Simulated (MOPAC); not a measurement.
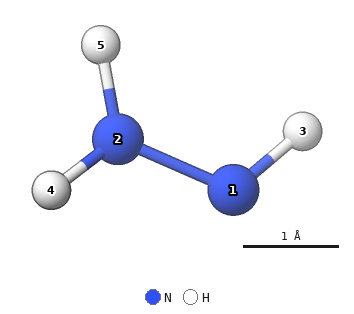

Figure 1. The structure as given in the input (ball-and-stick view, seen at a tilt; atoms are numbered from 1 in the order of the input). Bond lengths as drawn: H–N 1.01 to 1.02 Å and N–N 1.33 Å.

# Frequency calculation of N2H3

The run: frequency calculation of N2H3 (hydrazinyl radical), multiplicity 2. Method and program: PM6-D3, unrestricted, dispersion D3 (MOPAC 23.2.5).

The geometry was optimised with PM6-D3.

## Input file (job.mop)
```
UHF CHARGE=0 THERMO(200,600,200) FORCE PM6-D3 AUX(PRECISION=6) THREADS=1
H3N2
[NH]N
N -0.165563 1 -0.798933 1 0.438188 1
N -0.133817 1 0.262651 1 -0.358512 1
H 0.740574 1 -1.026743 1 0.858319 1
H -1.046560 1 0.585320 1 -0.660594 1
H 0.580676 1 0.977405 1 -0.320895 1
```

Run on 1 thread of Arm Neoverse V1, 24 GiB of memory available, shared host.

Launch command:
```bash
mopac job.mop
```

## What the program printed
```
MOPAC v23.2.5
PM6-D3 CALCULATION RESULTS

 *  PM6-D3     - CORRECT DISPERSION USING D3 METHOD
 *  UHF        - UNRESTRICTED HARTREE-FOCK CALCULATION
 *
 *
 *
 *                 CHARGE ON SYSTEM = 0
 *
 *
 *
 *  FORCE      - FORCE CALCULATION SPECIFIED
 *  THREADS=1  - MULTI-THREADING NOT USED
 *  AUX        - OUTPUT AUXILIARY INFORMATION
 *  THERMO     - THERMODYNAMIC QUANTITIES TO BE CALCULATED
UHF CHARGE=0 THERMO(200,600,200) FORCE PM6-D3 AUX(PRECISION=6) THREADS=1
 H3N2
 [NH]N
   ATOM   CHEMICAL          X               Y               Z
  NUMBER   SYMBOL      (ANGSTROMS)     (ANGSTROMS)     (ANGSTROMS)

     1       N         -0.16556300  *  -0.79893300  *   0.43818800  *
     2       N         -0.13381700  *   0.26265100  *  -0.35851200  *
     3       H          0.74057400  *  -1.02674300  *   0.85831900  *
     4       H         -1.04656000  *   0.58532000  *  -0.66059400  *
     5       H          0.58067600  *   0.97740500  *  -0.32089500  *

          CARTESIAN COORDINATES

    NO.       ATOM           X           Y           Z

     1         N         -0.1656     -0.7989      0.4382
     2         N         -0.1338      0.2627     -0.3585
     3         H          0.7406     -1.0267      0.8583
     4         H         -1.0466      0.5853     -0.6606
     5         H          0.5807      0.9774     -0.3209

           Empirical Formula: H3 N2  =     5 atoms

      MOLECULAR POINT GROUP   :   C1

          UHF CALCULATION, NO. OF ALPHA ELECTRONS =    7
                           NO. OF BETA  ELECTRONS =    6

          HEAT OF FORMATION =      37.519400 KCALS/MOLE

          CARTESIAN COORDINATE DERIVATIVES

   NUMBER  ATOM         X            Y            Z

     1       N     -0.002115    -0.003848     0.007191
     2       N     -0.000384    -0.007851    -0.006743
     3       H      0.003557     0.003661    -0.004016
     4       H     -0.000095     0.002256     0.000757
     5       H     -0.000963     0.005782     0.002811

 DIPOLE           X         Y         Z       TOTAL
 POINT-CHG.     1.956     0.599    -0.482     2.102
 HYBRID         0.523     0.969    -0.535     1.224
 SUM            2.479     1.568    -1.016     3.104

          GRADIENT NORM =   0.01638

          MOLECULAR WEIGHT =   31.04

          ROTATIONAL CONSTANTS IN CM(-1)

          A =    7.24003385   B =    1.03121411   C =    0.91073981

           PRINCIPAL MOMENTS OF INERTIA IN UNITS OF 10**(-40)*GRAM-CM**2

          A =        3.8664   B =       27.1454   C =       30.7363

          ORIENTATION OF MOLECULE IN FORCE CALCULATION

    NO.       ATOM         X         Y         Z

     1          N      -0.7039   -0.0262    0.0146
     2          N       0.6237   -0.0262    0.0146
     3          H      -1.1165    0.9114    0.0146
     4          H       1.0412   -0.9383   -0.1347
     5          H       1.1898    0.7565   -0.2850

    FIRST DERIVATIVES WILL BE USED IN THE CALCULATION OF SECOND DERIVATIVES

          ESTIMATED TIME TO COMPLETE CALCULATION =        0.23 SECONDS

    FOR POINT-GROUP C1   THERE ARE   1 UNIQUE SYMMETRY FUNCTIONS.

 STEP:   1 TIME =     0.00 SECS, INTEGRAL =      0.00 TIME LEFT: 172799.99
 STEP:   2 TIME =     0.00 SECS, INTEGRAL =      0.00 TIME LEFT: 172799.99
 STEP:   3 TIME =     0.01 SECS, INTEGRAL =      0.01 TIME LEFT: 172799.98
 STEP:   4 TIME =     0.00 SECS, INTEGRAL =      0.01 TIME LEFT: 172799.98
 STEP:   5 TIME =     0.00 SECS, INTEGRAL =      0.01 TIME LEFT: 172799.98
 STEP:   6 TIME =     0.00 SECS, INTEGRAL =      0.01 TIME LEFT: 172799.98
 STEP:   7 TIME =     0.01 SECS, INTEGRAL =      0.02 TIME LEFT: 172799.98
 STEP:   8 TIME =     0.00 SECS, INTEGRAL =      0.02 TIME LEFT: 172799.98
 STEP:   9 TIME =     0.00 SECS, INTEGRAL =      0.02 TIME LEFT: 172799.98
 STEP:  10 TIME =     0.00 SECS, INTEGRAL =      0.02 TIME LEFT: 172799.98
 STEP:  11 TIME =     0.01 SECS, INTEGRAL =      0.02 TIME LEFT: 172799.97
 STEP:  12 TIME =     0.00 SECS, INTEGRAL =      0.02 TIME LEFT: 172799.97
 STEP:  13 TIME =     0.00 SECS, INTEGRAL =      0.02 TIME LEFT: 172799.97
 STEP:  14 TIME =     0.00 SECS, INTEGRAL =      0.02 TIME LEFT: 172799.97
 STEP:  15 TIME =     0.01 SECS, INTEGRAL =      0.03 TIME LEFT: 172799.96

(To convert to Hartree/Bohr^2, multiply by (10^(-21) x N x a0^2)/(4.184 x 627.51) =  0.0642)

           FORCE MATRIX IN MILLIDYNES/ANGSTROM

                  N  1       N  2       H  3       H  4       H  5
 ------------------------------------------------------------------
     N    1  12.202717
     N    2   8.815789  14.431144
     H    3   4.032335   1.156469   4.429413
     H    4   1.010485   3.853102   0.188287   4.556751
     H    5   0.981042   3.790708   0.072035   0.495619   4.435968

          HEAT OF FORMATION =      37.519400 KCALS/MOLE

          ZERO POINT ENERGY      21.966 KCAL/MOL

           NORMAL COORDINATE ANALYSIS (Total motion = 1 Angstrom)

   Root No.       1         2         3         4         5         6         7         8

                 1 A       2 A       3 A       4 A       5 A       6 A       7 A       8 A

                 533.6     733.5    1112.7    1470.5    1543.8    1620.1    2762.3    2778.1

           1    0.0057    0.0003   -0.0224   -0.0650    0.1386    0.0240    0.0128    0.0087
           2    0.0019   -0.0043    0.0040   -0.0581   -0.0308    0.0077   -0.0224   -0.0223
           3    0.0361   -0.0358   -0.0022    0.0057   -0.0035    0.0034   -0.0005    0.0007
           4   -0.0177   -0.0056   -0.0000    0.0246   -0.1340   -0.0687    0.0150   -0.0180
           5   -0.0081    0.0105   -0.0356    0.0553    0.0266   -0.0032    0.0283   -0.0083
           6   -0.0759   -0.0196    0.0025   -0.0028    0.0062    0.0057   -0.0067    0.0075
           7    0.0023    0.0155    0.2734    0.3917    0.3183   -0.0494   -0.1810   -0.1722
           8    0.0009    0.0039    0.1604    0.1813    0.0801   -0.0216    0.3470    0.3273
           9   -0.1526    0.4567    0.0004   -0.0235   -0.0131    0.0091   -0.0002    0.0009
          10    0.0698    0.0200    0.2948   -0.1041   -0.2505    0.3767    0.0529    0.0878
          11    0.0015   -0.0373    0.1260   -0.0094   -0.0551    0.2295   -0.0850   -0.1924
          12    0.2566    0.3843    0.0365   -0.0449   -0.0175   -0.0856   -0.0219   -0.0183
          13    0.0940    0.0389   -0.2572    0.2742   -0.1314    0.2931   -0.2591    0.2136
          14    0.0843   -0.0529    0.1527   -0.1329    0.0330   -0.2697   -0.3439    0.2899
          15    0.4492   -0.0719   -0.0404    0.0284   -0.0069   -0.0512    0.1226   -0.0966

   Root No.       9

                 9 A

                2810.8

           1    0.0104
           2   -0.0177
           3   -0.0007
           4    0.0153
           5   -0.0401
           6   -0.0028
           7   -0.1208
           8    0.2240
           9    0.0001
          10   -0.2855
          11    0.5305
          12    0.0777
          13    0.0486
          14    0.0482
          15   -0.0293

           MASS-WEIGHTED COORDINATE ANALYSIS (NORMAL COORDINATES)

   Root No.       1         2         3         4         5         6         7         8

                 1 A       2 A       3 A       4 A       5 A       6 A       7 A       8 A

                 533.6     733.5    1112.7    1470.5    1543.8    1620.1    2762.3    2778.1

           1    0.0332    0.0016   -0.1472   -0.3611    0.6036    0.1349    0.0767    0.0562
           2    0.0108   -0.0255    0.0263   -0.3226   -0.1340    0.0429   -0.1340   -0.1436
           3    0.2086   -0.2128   -0.0148    0.0315   -0.0154    0.0193   -0.0030    0.0046
           4   -0.1023   -0.0334   -0.0001    0.1365   -0.5837   -0.3854    0.0900   -0.1161
           5   -0.0470    0.0624   -0.2343    0.3070    0.1158   -0.0180    0.1692   -0.0533
           6   -0.4388   -0.1163    0.0164   -0.0156    0.0271    0.0322   -0.0403    0.0482
           7    0.0036    0.0247    0.4829    0.5836    0.3718   -0.0743   -0.2904   -0.2975
           8    0.0015    0.0062    0.2832    0.2701    0.0936   -0.0325    0.5569    0.5654
           9   -0.2367    0.7284    0.0007   -0.0350   -0.0153    0.0137   -0.0003    0.0015
          10    0.1082    0.0319    0.5205   -0.1552   -0.2926    0.5671    0.0849    0.1516
          11    0.0023   -0.0595    0.2225   -0.0140   -0.0643    0.3455   -0.1364   -0.3324
          12    0.3980    0.6129    0.0645   -0.0670   -0.0204   -0.1288   -0.0351   -0.0316
          13    0.1458    0.0621   -0.4543    0.4086   -0.1534    0.4412   -0.4159    0.3690
          14    0.1308   -0.0844    0.2697   -0.1980    0.0386   -0.4060   -0.5519    0.5009
          15    0.6968   -0.1146   -0.0714    0.0423   -0.0080   -0.0770    0.1967   -0.1669

   Root No.       9

                 9 A

                2810.8

           1    0.0567
           2   -0.0961
           3   -0.0036
           4    0.0831
           5   -0.2178
           6   -0.0153
           7   -0.1760
           8    0.3265
           9    0.0002
          10   -0.4160
          11    0.7731
          12    0.1132
          13    0.0709
          14    0.0703
          15   -0.0426

          DESCRIPTION OF VIBRATIONS

 VIBRATION          1    1A          ATOM PAIR     ENERGY CONTRIBUTION    RADIAL
 FREQUENCY           533.63         N 2 -- H 5         +48.8% ( 76.0%)      0.3%
 TRANSITION DIPOLE   1.3164         N 2 -- H 4         +32.9% ( 62.4%)      0.9%
 TRAVEL (Ang.)       0.3693         N 1 -- N 2          +9.5% ( 33.6%)      4.2%
 REDUCED MASS        0.9267         N 1 -- H 3          +8.8% ( 32.3%)      0.0%
 EFFECTIVE MASS      3.2346
 FORCE CONSTANT      0.1555

 VIBRATION          2    2A          ATOM PAIR     ENERGY CONTRIBUTION    RADIAL
 FREQUENCY           733.51         N 1 -- H 3         +53.9% ( 60.2%)      0.0%
 TRANSITION DIPOLE   1.2539         N 2 -- H 4         +35.2% ( 48.6%)      0.2%
 TRAVEL (Ang.)       0.4446         N 2 -- H 5          +8.4% ( 23.8%)     12.0%
 REDUCED MASS        0.4650         N 1 -- N 2          +2.4% ( 12.7%)      6.7%
 EFFECTIVE MASS      1.4852
 FORCE CONSTANT      0.1474

 VIBRATION          3    3A          ATOM PAIR     ENERGY CONTRIBUTION    RADIAL
 FREQUENCY          1112.75         N 2 -- H 4         +36.1% ( 74.8%)      8.6%
 TRANSITION DIPOLE   0.4194         N 2 -- H 5         +32.1% ( 70.6%)      5.6%
 TRAVEL (Ang.)       0.4244         N 1 -- H 3         +27.7% ( 65.6%)      0.1%
 REDUCED MASS        0.3364         N 1 -- N 2          +4.1% ( 25.3%)     23.9%
 EFFECTIVE MASS      1.9164
 FORCE CONSTANT      0.2454

 VIBRATION          4    4A          ATOM PAIR     ENERGY CONTRIBUTION    RADIAL
 FREQUENCY          1470.53         N 1 -- H 3         +50.1% ( 73.3%)      2.1%
 TRANSITION DIPOLE   0.2580         N 2 -- H 5         +21.5% ( 48.0%)     19.7%
 TRAVEL (Ang.)       0.1977         N 1 -- N 2         +20.8% ( 47.3%)     38.3%
 REDUCED MASS        1.1733         N 2 -- H 4          +7.5% ( 28.4%)     16.3%
 EFFECTIVE MASS      4.5992
 FORCE CONSTANT      1.4950

 VIBRATION          5    5A          ATOM PAIR     ENERGY CONTRIBUTION    RADIAL
 FREQUENCY          1543.77         N 1 -- N 2         +50.4% ( 86.2%)     95.6%
 TRANSITION DIPOLE   0.7064         N 1 -- H 3         +20.0% ( 54.3%)     86.2%
 TRAVEL (Ang.)       0.1066         N 2 -- H 4         +15.8% ( 48.2%)     69.8%
 REDUCED MASS        3.8450         N 2 -- H 5         +13.9% ( 45.2%)     19.1%
 EFFECTIVE MASS     10.6371
 FORCE CONSTANT      5.3990

 VIBRATION          6    6A          ATOM PAIR     ENERGY CONTRIBUTION    RADIAL
 FREQUENCY          1620.13         N 2 -- H 4         +47.1% ( 67.6%)      0.7%
 TRANSITION DIPOLE   0.2676         N 2 -- H 5         +37.4% ( 60.2%)      4.5%
 TRAVEL (Ang.)       0.2500         N 1 -- N 2         +13.9% ( 36.7%)     98.6%
 REDUCED MASS        0.6662         N 1 -- H 3          +1.6% ( 12.5%)      0.5%
 EFFECTIVE MASS      2.9555
 FORCE CONSTANT      1.0302

 VIBRATION          7    7A          ATOM PAIR     ENERGY CONTRIBUTION    RADIAL
 FREQUENCY          2762.31         N 2 -- H 5         +54.3% ( 74.6%)     99.8%
 TRANSITION DIPOLE   0.3418         N 1 -- H 3         +41.2% ( 65.0%)     99.5%
 TRAVEL (Ang.)       0.2317         N 2 -- H 4          +3.8% ( 19.8%)     79.2%
 REDUCED MASS        0.4548         N 1 -- N 2          +0.7% (  8.4%)      0.2%
 EFFECTIVE MASS      1.4029
 FORCE CONSTANT      2.0446

 VIBRATION          8    8A          ATOM PAIR     ENERGY CONTRIBUTION    RADIAL
 FREQUENCY          2778.06         N 1 -- H 3         +43.3% ( 65.7%)     99.8%
 TRANSITION DIPOLE   0.4106         N 2 -- H 5         +42.7% ( 65.2%)     99.2%
 TRAVEL (Ang.)       0.2553         N 2 -- H 4         +13.3% ( 36.4%)     89.2%
 REDUCED MASS        0.3725         N 1 -- N 2          +0.7% (  8.4%)     74.7%
 EFFECTIVE MASS      1.2947
 FORCE CONSTANT      1.6936

 VIBRATION          9    9A          ATOM PAIR     ENERGY CONTRIBUTION    RADIAL
 FREQUENCY          2810.78         N 2 -- H 4         +82.6% ( 91.3%)     99.8%
 TRANSITION DIPOLE   1.0485         N 1 -- H 3         +14.5% ( 38.2%)     99.2%
 TRAVEL (Ang.)       0.1876         N 2 -- H 5          +2.3% ( 15.1%)     59.9%
 REDUCED MASS        0.6820         N 1 -- N 2          +0.6% (  7.9%)      4.4%
 EFFECTIVE MASS      1.4228
 FORCE CONSTANT      3.1746

      SYMMETRY NUMBER FOR POINT-GROUP C1  =  1

          SYSTEM IS A GROUND STATE

 [NH]N
 H3N2

          MOLECULE IS NOT LINEAR

          THERE ARE  9 GENUINE VIBRATIONS IN THIS SYSTEM
          THIS THERMODYNAMICS CALCULATION IS LIMITED TO
          MOLECULES WHICH HAVE NO INTERNAL ROTATIONS

                    CALCULATED THERMODYNAMIC PROPERTIES
                                          *
   TEMP. (K)   PARTITION FUNCTION   H.O.F.    ENTHALPY  HEAT CAPACITY ENTROPY
                                   KCAL/MOL   CAL/MOLE    CAL/K/MOL  CAL/K/MOL

 298.00  VIB.     0.1122D+01                   210.9065     2.4068     0.9362
         ROT.     0.2026D+04                   888.2803     2.9808    18.1111
         INT.     0.2273D+04                  1099.1868     5.3876    19.0473
         TRA.     0.1672D+27                  1480.4672     4.9680    36.2282
         TOT.                       37.519    2579.6540    10.3556    55.2756

 200.00  VIB.     0.1028D+01                    45.5973     0.9980     0.2822
         ROT.     0.1114D+04                   596.1613     2.9808    16.9225
         INT.     0.1145D+04                   641.7586     3.9788    17.2046
         TRA.     0.9191D+26                   993.6021     4.9680    34.2471
         TOT.                       36.575    1635.3608     8.9468    51.4517

 400.00  VIB.     0.1301D+01                   536.1789     3.9747     1.8636
         ROT.     0.3151D+04                  1192.3226     2.9808    18.9886
         INT.     0.4100D+04                  1728.5015     6.9555    20.8522
         TRA.     0.2600D+27                  1987.2043     4.9680    37.6907
         TOT.                       38.655    3715.7057    11.9235    58.5429

 600.00  VIB.     0.1947D+01                  1627.8407     6.8721     4.0370
         ROT.     0.5789D+04                  1788.4838     2.9808    20.1972
         INT.     0.1127D+05                  3416.3245     9.8529    24.2342
         TRA.     0.4776D+27                  2980.8064     4.9680    39.7051
         TOT.                       41.337    6397.1309    14.8209    63.9393

   *: NOTE: HEATS OF FORMATION ARE RELATIVE TO THE
            ELEMENTS IN THEIR STANDARD STATE AT 298K
              (=  Standard Enthalpy of Formation).

            Hvib:  Zero-point energy is not included.
                   frequencies of less than zero cm-1 are not included.
            Hrot = (3/2)RT
            Htra = (3/2)RT + pV = (5/2)RT

            Heat capacity is Cp, not Cv

           FORCE CONSTANT IN CARTESIAN COORDINATES (Millidynes/A)

    ATOM   CHEMICAL       X               Y               Z
   NUMBER   SYMBOL  FORCE CONSTANT  FORCE CONSTANT  FORCE CONSTANT

      1       N       10.893456        5.306620        0.347950
      2       N       12.099628        7.613974        0.826285
      3       H        1.746504        3.537315        0.182131
      4       H        1.804764        3.624620        0.251319
      5       H        2.138627        2.921593        0.412274

 *                    *
 * JOB ENDED NORMALLY *
 *                    *

 TOTAL JOB TIME:             0.04 SECONDS

 == MOPAC DONE ==
```

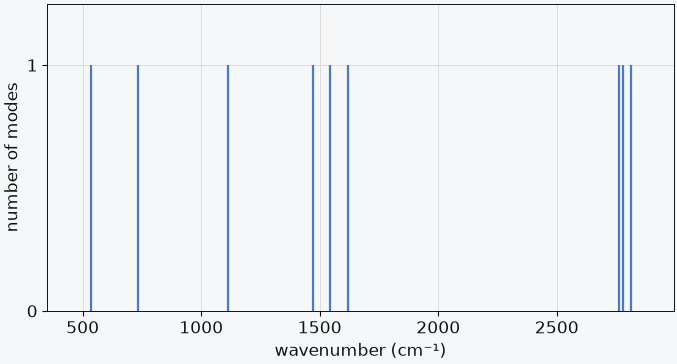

Figure 2. Harmonic vibrational wavenumbers from the force constants; neighbouring modes closer than 10 cm⁻¹ are counted in one stick. 9 modes from 534 to 2811 cm⁻¹, none imaginary.

## Key numbers

```json
{"quantity": "outcome", "value": "converged"}
{"quantity": "heat of formation", "value": "37.52 kcal/mol"}
{"quantity": "basis functions", "value": "11"}
{"quantity": "zero-point energy", "value": "0.035005 hartree"}
{"quantity": "wavenumbers, lowest and highest", "value": "534 and 2811 cm⁻¹"}
{"quantity": "peak memory", "value": "0.072 GiB"}
```

## Remarks

MOPAC's energies along a path are heats of formation.
